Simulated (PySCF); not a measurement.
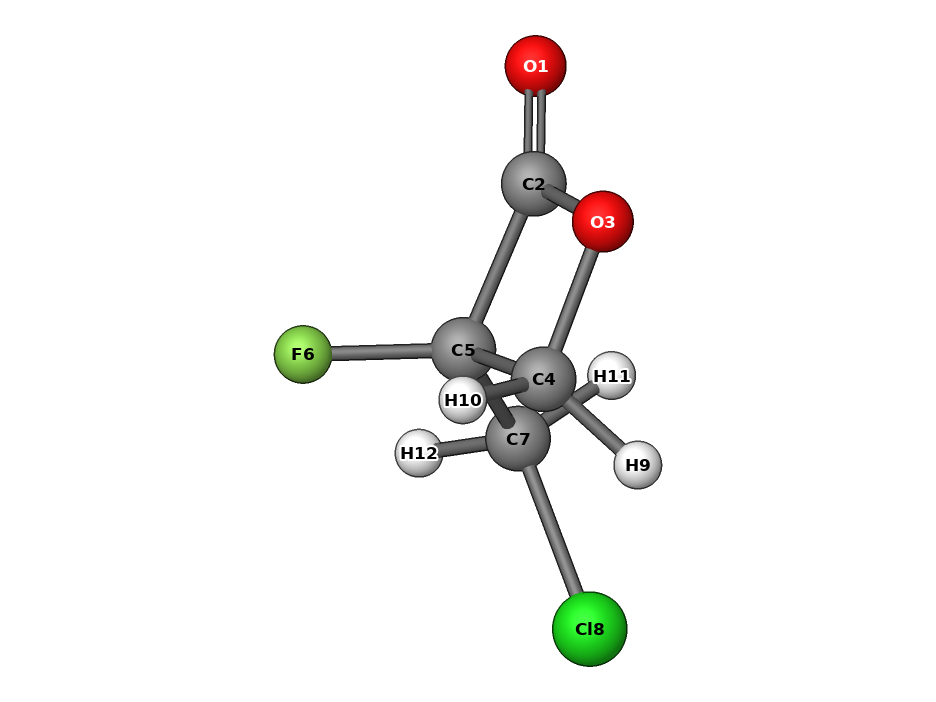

The questions are on isotropic NMR shieldings of the C atoms. Geometry: an image of a reaction path computed with GFN2-xTB, not a minimum. Properties computed with GIAO PBE0/pcSseg-1 NMR shielding, non-relativistic, gas phase (PySCF 2.14.0).

### Which C atom is the most shielded (lowest chemical shift)?

C7 (135.0 ppm).

### Which C atom is the least shielded (highest chemical shift)?

C2 (16.9 ppm).

### How wide is the range of C shifts?

118.1 ppm.

Give the isotropic NMR shieldings of the C atoms atom by atom.

```
atom  σ (ppm)
  C2     16.9
  C4    114.8
  C5     76.0
  C7    135.0
```

The PBE0/pcSseg-1 NMR shielding run behind this (12 atoms in its input) took 51 s on one thread (processor not recorded).
